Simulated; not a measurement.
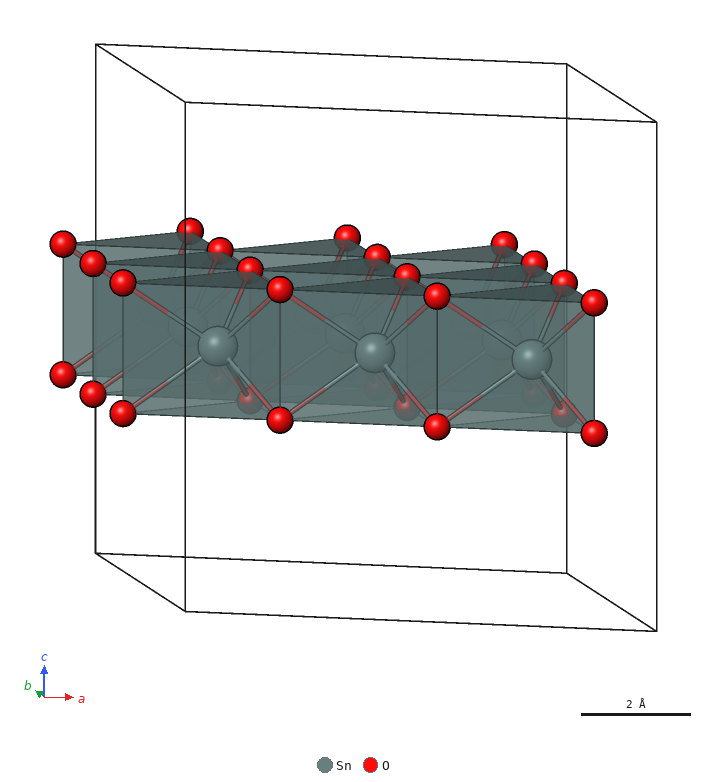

**Figure 1.** The structure as given in the input (polyhedral view of the 3 × 3 repeat of the cell, with the vacuum cut short, seen slightly off an axis; polyhedra are completed across the faces of the cell).

## Single-point calculation of SnO2

The run: single-point calculation of SnO2 (slab, 3 atoms in the cell). Method and program: DFT, LDA, plane waves, PAW, no spin polarisation.

The geometry comes from this level: r2SCAN. It belongs to a series of runs on one base structure; here: drawn settings.

Input
```yaml
crystal:
  lattice:
    - [3.062098335, 0.0, 0.0]
    - [-1.5310491675, 2.651854947, 0.0]
    - [0.0, 0.0, 28.8864204808]
  atoms:
    - { symbol: Sn, position: [0.3333333333, 0.6666666667, 0.3115650832] }
    - { symbol: O, position: [0.6666666667, 0.3333333333, 0.3533667906] }
    - { symbol: O, position: [0.6666666667, 0.3333333333, 0.2697633758] }
  periodic: [true, true, false]
kpoints:
  mp_grid: { grid: [12, 12, 1] }
hamiltonian:
  xc: lda
scf:
  occupations: { method: fixed }
output:
  optics:
    e_range: [0.5, 20]
    de: 0.2
    sigma: 0.03
    scissors: 0.6
    scheme: fermi_dirac
    bands: { spectra_wanted_up_to: 20 }
    kdotp_interpolation: "off"
  write_density: true
  write_potential: true
  elf: true
  volumetric_format: npy
```

Run as:
```bash
dft run input.yaml --threads 4 --pin off --max-ram 5529MiB --backend cpu --events-out ev --progress --plain --runs-dir out
```

The program's output
```
Engine: dft, x86_64-unknown-linux-gnu
Pseudopotentials: kind: paw
Pseudopotential: Sn, paw, valence charge 14, recommended cutoff 420 eV (normal), Sn.paw
Pseudopotential: O, paw, valence charge 6, recommended cutoff 420 eV (normal), O.paw
Functional definition: SPW92
  exchange = slater_x
  correlation = pw_c
Crystal: 3 atoms, lattice volume = 234.565 Å³
Basis set: ecut = 420 eV, 4573 PW (Γ)
Bands: 17, of which v1, the nominal top of the filled ones, is band 13 counted from 1 (12 counted from 0)
Symmetry: 12 space group operations
Space group: P-6m2 (ITA 187), of the structure as read, at distance tolerance 6.2e-5 Å
k-points: 19 of 144 (time reversal used)
Non-local potential: Sn, projectors of the file, l = 0: 2, l = 1: 2, l = 2: 2, l = 3: 2
Non-local potential: O, projectors of the file, l = 0: 2, l = 1: 2, l = 2: 1
PAW form: soft (Blöchl's): semilocal exchange-correlation on the pseudo side does not see the compensation charge
PAW frozen core: Sn, regenerated for the run's functional, and the local potential with it (the file was generated under x = pbe(κ = 0.804, μ = 0.2195149727645171), c = pbe(β = 0.06672455060314922))
PAW frozen core: O, regenerated for the run's functional, and the local potential with it (the file was generated under x = pbe(κ = 0.804, μ = 0.2195149727645171), c = pbe(β = 0.06672455060314922))
PAW one-centre angular grid: Sn, 590 points (default); XC on 64 Gauss nodes
PAW one-centre angular grid: O, 110 points (default); XC on 64 Gauss nodes
Initial density: superposition of atomic densities (neutral atoms: chi_scale 0, normalization atom), corrected by the library's trained network
Initial wavefunctions: pseudopotential atomic-orbital guess
Functional: x = slater, c = lda
SCF iter   1: F=—  HF=-6987.975368 eV  |F-HF|=—  |Δ(HF+E_count)|=         —  Δρ=8.36e-3  dr2=1.47e-1  ethr=1.77e-3  ⟨swp⟩=7.5  Hψ=2099  notcnv=0  defer=37
preconditioner: auto → none  [insulator: Δε(μ)=0.420 eV  Ē_g=18.726 eV  n_scr=16 (ndim 8)  ℏωp=12.4 eV  f_vac=0.813  ε∞_Penn≈1.4]
SCF iter   2: F=—  HF=-6987.947862 eV  |F-HF|=—  |Δ(HF+E_count)|=   2.75e-2  Δρ=5.33e-3  dr2=5.29e-2  ethr=5.64e-4  ⟨swp⟩=3.3  Hψ=860  notcnv=0  defer=38
SCF iter   3: F=—  HF=-6987.932796 eV  |F-HF|=—  |Δ(HF+E_count)|=   1.51e-2  Δρ=1.40e-3  dr2=2.18e-3  ethr=2.03e-4  ⟨swp⟩=3.5  Hψ=602  notcnv=0  defer=38
SCF iter   4: F=—  HF=-6987.932577 eV  |F-HF|=—  |Δ(HF+E_count)|=   2.18e-4  Δρ=3.07e-4  dr2=1.59e-4  ethr=8.38e-6  ⟨swp⟩=3.4  Hψ=744  notcnv=0  defer=38
SCF iter   5: F=—  HF=-6987.932468 eV  |F-HF|=—  |Δ(HF+E_count)|=   1.09e-4  Δρ=7.18e-5  dr2=6.46e-6  ethr=6.12e-7  ⟨swp⟩=3.0  Hψ=785  notcnv=0  defer=38
SCF iter   6: F=—  HF=-6987.932477 eV  |F-HF|=—  |Δ(HF+E_count)|=   8.44e-6  Δρ=2.12e-5  dr2=4.82e-7  ethr=2.48e-8  ⟨swp⟩=3.8  Hψ=756  notcnv=0  defer=38
SCF iter   7: F=—  HF=-6987.932461 eV  |F-HF|=—  |Δ(HF+E_count)|=   1.55e-5  Δρ=4.54e-6  dr2=3.09e-8  ethr=1.86e-9  ⟨swp⟩=3.3  Hψ=666  notcnv=0  defer=38
SCF iter   8: F=—  HF=-6987.932461 eV  |F-HF|=—  |Δ(HF+E_count)|=   2.93e-7  Δρ=8.56e-7  dr2=1.25e-9  ethr=1.19e-10  ⟨swp⟩=3.3  Hψ=765  notcnv=0  defer=38
SCF iter   9: F=-6987.932461 eV  HF=-6987.932461 eV  |F-HF|=3.64e-12  |Δ(HF+E_count)|=   1.24e-9  Δρ=7.75e-8  dr2=9.23e-12  ethr=1.00e-12  ⟨swp⟩=17.7  Hψ=3085  notcnv=0
SCF 1 converged in 9 iterations: F = -6987.932461 eV  dr2 = 9.23e-12
  greatest PAW one-centre occupation: 0.996 electrons in one spin orbital (limit 2), on the Sn atom at site 0 (counted from 0), in its partial waves of l = 2
NSCF: frozen V_eff on 19 k-points
NSCF: frozen V_eff on 1 k-points
NSCF: frozen V_eff on 1 k-points
NSCF: frozen V_eff on 1 k-points
WARN: The output density's exchange-correlation potential varies sharply where the density is thin. Do not read a vacuum level from v_tot or v_xc, or from such a field of the output density. On a cell that repeats whose density bears no net charge and no dipole along the vacuum's axis use v_es (v_loc + v_h of the components); under efield.dipole_correction with no amplitude use v_es + v_field, which holds any external_charges[].barrier, or the levels of the report's work_function block, which leave it out; under a non-zero efield.amplitude the vacuum is tilted and has no level; on a cell that repeats and bears such a dipole with no correction it is tilted too, and efield.dipole_correction with no amplitude gives each side of its ramp a level where efield: is served; in a cell that repeats whose density bears a net charge (total_charge, or a fill off its count) it is curved and has none; of a slab under crystal.periodic whose density bears no net charge use v_es, which has a level on each side, short of where the two are joined; of another it falls or rises all the way out and has none; of a slab beside external_charges read slab_vacuum_level instead, which it has where they leave it neutral. The grid or the basis barely resolves most such structure, and the values can differ between equally converged runs; as a rule a tighter scf.convergence.dr2_threshold does not remove it. Where the density itself ripples (under the LDA too) a higher basis.ecutwfc lessens it. The files hold the spikes' plane waves up to the density's cutoff. Files: v_tot_of_output_density and the like, and their columns of v_z.tsv (output.write_potential); v_xc_of_output_density and the like, and their columns of v_comp_z.tsv (output.write_potential_components). Measured: with its Gaussian average of σ = 0.25 Å subtracted twice, the exchange-correlation potential is over 0.1 eV at 122 of the grid points where the equally averaged density (valence and model cores) is under 1e-3 e/Å³, and 0.255 eV at the most among them, at an averaged density of 7.6e-5 e/Å³. The input density's (outcome.potential() and, of a run that writes arrays, v_tot and v_xc) is over 0.1 eV, so measured, at 122 points of its own thin density, 0.255 eV at the most. See output.write_potential in the manual, Limitations
SCF converged after 9 iterations
Free energy (F): -6987.932461 eV
Harris-Foulkes:  -6987.932461 eV  (|F-HF|=3.64e-12)
Internal energy: -6987.932461 eV  (E = F + TS)
E sigma→0 (E₀):  -6987.932461 eV
Fermi energy:    -8.738504 eV
--- Per-component energies (eV) ---
  E_band       = -533.956407
  E_kinetic    = 536.360971
  E_local      = -47531.392036  (includes V_loc(G=0)·N_el)
  E_nonlocal   = 74.373138
  E_hartree    = 23554.961911
  E_xc         = -520.968599
  E_vxc        = -281.906477  (∫ρ·V_xc dr)
  E_paw        = -4296.956379  (= ΣΔE_a)
  E_vpaw       = -441.320591  (= ΣTr[D̂ρ^β])
  E_aug_tail   = 0.004806  (compensation charges beyond the density's cutoff)
  E_ewald      = 21195.064985
  E_core_change = 0.618741  (= ΣΔE_core)
  E_smearing   = -0.000000  (= −TS)
  E_closure    = 0.000000  (closes the sum)
  Σ components = -6987.932461   (vs F -6987.932461, Δ=0.00e0)
--- Band table (eV; the first three rows and the last of 19) ---
  k-point 0: bands = ["-29.4299", "-29.4299", "-29.3724", "-29.0607", "-29.0607", "-27.3309", "-25.3941", "-14.3009", "-10.2189", "-10.2189", "-9.6394", "-9.6394", "-9.4709", "-8.1721", "-3.0048", "-0.3518", "-0.0976"]
  k-point 1: bands = ["-29.4877", "-29.4049", "-29.3204", "-29.1137", "-29.0656", "-27.2351", "-25.2930", "-14.3395", "-10.6588", "-10.3210", "-9.9180", "-9.6501", "-9.4275", "-7.7166", "-2.6589", "-0.2299", "0.0486"]
  k-point 2: bands = ["-29.5858", "-29.3360", "-29.2471", "-29.2366", "-29.0788", "-26.9625", "-25.0247", "-14.5005", "-11.4075", "-10.5926", "-10.5820", "-9.6800", "-9.3105", "-6.8957", "-1.8132", "-0.3515", "0.2407"]
  k-point 18: bands = ["-29.7121", "-29.6561", "-29.2396", "-29.2268", "-28.9972", "-25.2475", "-23.8003", "-15.4896", "-14.1422", "-12.2371", "-11.8522", "-10.8000", "-8.7385", "-3.8680", "-3.8470", "1.3103", "1.6844"]
```

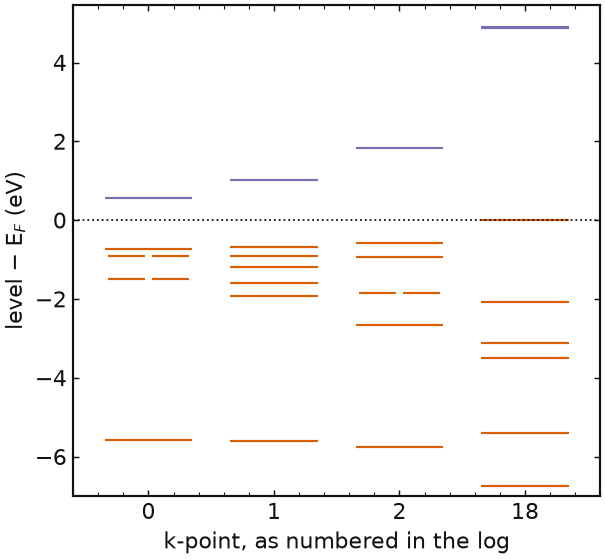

**Figure 2.** Kohn–Sham levels near the Fermi level (dotted) at the few k-points that the log prints; levels within 0.02 eV of each other stand side by side. Among these points the highest filled and lowest empty levels are 0.57 eV apart, which is the gap on the mesh.

Results in brief

| quantity | value |
| --- | --- |
| outcome | converged |
| electrons treated | 26 |
| free energy | −6987.9325 eV |
| Fermi energy | −8.739 eV |
| gap on the k-point mesh | 0.57 eV |
| hardware | 4 threads of Intel Xeon @ 2.90GHz (Ice Lake), 16 GiB of memory available, shared host |
| wall time | 11 s (CPU time 40 s) |
| peak memory | 0.73 GiB |

Remarks

Settings chosen away from the usual ones: drawn settings. The program warns: the exchange-correlation potential is rough where the density is thin.
